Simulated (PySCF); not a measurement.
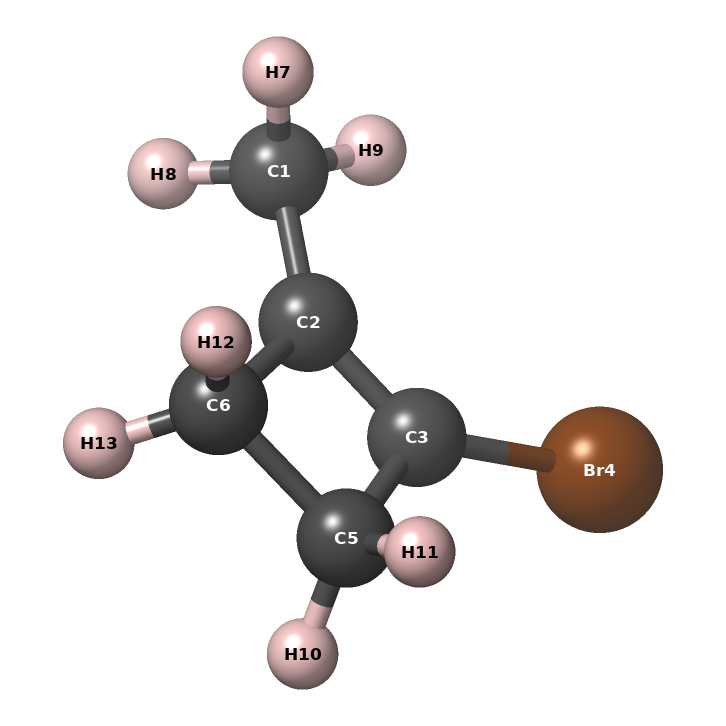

Computed geometry: GFN2-xTB optimisation. No frequency run is at hand to confirm it as a minimum. Electric field gradients from the ground-state density, B3LYP/pcJ-1 (pcSseg-1 on Br) (PySCF 2.14.0), non-relativistic apart from any core potentials.

Give the largest field-gradient component, the quadrupole coupling constant and the asymmetry for 79Br at Br4 (Q = 313 mb).

```tsv
atom	V_zz (a.u.)	e²qQ/h (MHz)	η
Br4	7.494	551.2	0.05
```

The geometry is semi-empirical. Around Br such bond lengths and angles can be off by a tenth of an ångström or more and by several degrees, and values that hang on the shape move with them.

Run time: the PySCF run behind this (13 atoms in its input) took 48 s of wall time on one thread of Arm Neoverse V1, with a peak memory of 0.99 GiB. The host was shared with other jobs, which can slow a run.
